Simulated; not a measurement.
Single-point calculation of CH₄B

CH₄B, multiplicity 2, computed with PBE0/def2-TZVP, UKS, dispersion D4.

The geometry was optimised with PBE0/def2-SVP.

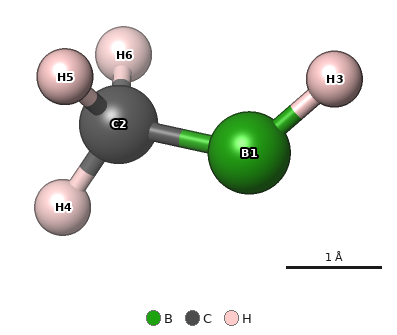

**Figure 1.** The input geometry (ball-and-stick view, seen at a tilt; atoms are numbered from 1 in the order of the input).

**Input file**
```yaml
crystal:
  periodic: [false, false, false]
  atoms:
    - {symbol: B, position_ang: [0.320874, 0.518772, 0.076878]}
    - {symbol: C, position_ang: [0.511753, -0.872723, 0.712306]}
    - {symbol: H, position_ang: [0.683306, 1.590549, 0.505670]}
    - {symbol: H, position_ang: [-0.065615, -1.694076, 0.263372]}
    - {symbol: H, position_ang: [1.586797, -1.098306, 0.548704]}
    - {symbol: H, position_ang: [0.372584, -0.870615, 1.807970]}
basis:
  gaussian: {orbitals: def2-TZVP}
total_charge: 0
magnetization: {spin_polarized: true, initial_magnetization: 1}
hamiltonian: {xc: pbe0, dispersion: d4}
```

Hardware: 1 thread of Arm Neoverse V1, 24 GiB of memory available, shared host.

Launch command:
```bash
dft run molecule.yaml --threads 1 --pin off --max-ram 3480MiB --events-out events.jsonl --progress --plain --runs-dir runs
```

**Log**
```
Functional definition: PBE0
  name "PBE0"
  parameter a = 0.25
  parameter kappa = 0.804
  parameter beta = 0.06672455060314922
  exchange = (1 - a)*pbe_x(kappa = kappa, mu = beta*pi^2/3) + a*exact_x
  correlation = pbe_c(beta = beta)
525 factors; their error is unknown
mean field evaluation 1: about -1769.3346 eV, gradient 3.2e1 eV
mean field evaluation 2: about -1768.4024 eV, gradient 3.3e1 eV
mean field evaluation 4: about -1774.1251 eV, gradient 4.4e-1 eV
mean field evaluation 8: about -1774.1196 eV, gradient 1.8e-1 eV
mean field evaluation 16: about -1774.1197 eV, gradient 1.2e-4 eV
mean field -1774.11973201 eV, -65.1976976098 hartree, gradient 3.9e-5 eV, S^2 0.751992; 2 other end points of the search recorded, 0 dependent functions left out
reference -1774.11976070 eV, -65.1976986642 hartree; 8, 7 occupied and 78, 79 virtual orbitals, 525 factors
Total energy: -1774.16455809 eV, -65.1993449379 hartree
```

**Key numbers**

| quantity | value |
| --- | --- |
| outcome | converged |
| total energy | −65.199345 hartree |
| SCF energy | −65.197699 hartree |
| dispersion energy | −0.001646 hartree |
| basis functions | 86 |
| ⟨S²⟩ | 0.752 |
| SCF solution under orbital rotations | stable |
| wall time | 2.2 s |
| peak memory | 0.12 GiB |
